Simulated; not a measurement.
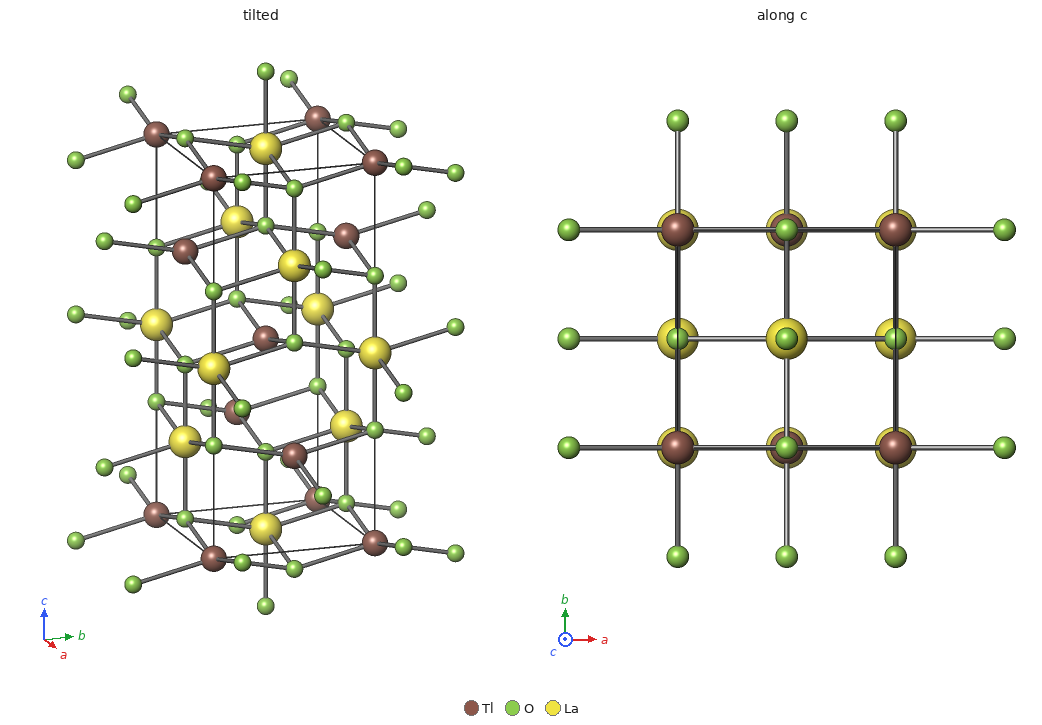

An orthographic ball-and-stick view of the structure, slightly off an axis and along the c axis. The parallelepiped is the conventional unit cell. A few atoms beyond the faces are included.

LaTlO₂, space group I4_1/amd (No. 141), a = 5.085 Å, b = 5.085 Å, c = 11.754 Å, α = 90.00°, β = 90.00°, γ = 90.00°. The structure was taken from a structure type filled with these elements by a generator (whether the compound takes this form wasn't checked). Earlier steps of the study may have refined or changed the cell and positions. A calculation with the program used it as input.

This one geometry was computed with an electronic-structure code (DFT, plane waves, PAW) at five levels of theory: HSE06, PBE, PBE with spin-orbit coupling, PBE0 and r2SCAN. It was relaxed beforehand with r2SCAN.

Q: Which level gives the highest pressure at this volume, and what does that say about its equilibrium volume?

A: Highest: PBE (1.7 GPa) and PBE with spin-orbit coupling (1.5 GPa), which points to the largest equilibrium volume. Lowest, with the smallest volume: HSE06 (-0.2 GPa), PBE0 (-0.1 GPa) and r2SCAN (0.0 GPa). Levels within 0.5 GPa of each other can't be told apart.

Q: How does the band gap change with the level of theory?

A: PBE with spin-orbit coupling: a gap of 0.81 eV, indirect; PBE: a gap of 0.90 eV, indirect; r2SCAN: a gap of 1.08 eV, indirect; HSE06: a gap of 1.52 eV, indirect; PBE0: a gap of 2.17 eV, indirect.

Q: Collect the results in a table.

A:
| level | cutoff (eV) | k-mesh of the run's cell | gap (eV) | pressure (GPa) |
| --- | --- | --- | --- | --- |
| HSE06 | 420 | 4×4×4 | 1.52 | -0.2 |
| PBE | 420 | 8×8×8 | 0.90 | 1.7 |
| PBE with spin-orbit coupling | 420 | 8×8×8 | 0.81 | 1.5 |
| PBE0 | 420 | 4×4×4 | 2.17 | -0.1 |
| r2SCAN | 500 | 8×8×8 | 1.08 | 0.0 |

Gaps are taken on the k-mesh, the band path or extra points of each run.

Run times: 5 timed runs behind this (inputs of 8 atoms) took 13 s to 2.9 min of wall time each (median 38 s), on 2 threads of AMD EPYC 7R13 (Zen 3), plus one NVIDIA H100 GPU for 3 of the runs. For example: PBE band structure, 13 s on 2 threads; r2SCAN single point, 22 s on 2 threads; HSE06 single point, 2.3 min on one NVIDIA H100 GPU, with 2 threads; PBE0 single point, 2.9 min on one NVIDIA H100 GPU, with 2 threads. This isn't a like-for-like benchmark. The hosts were shared, so the times are rough. The program was a development build.
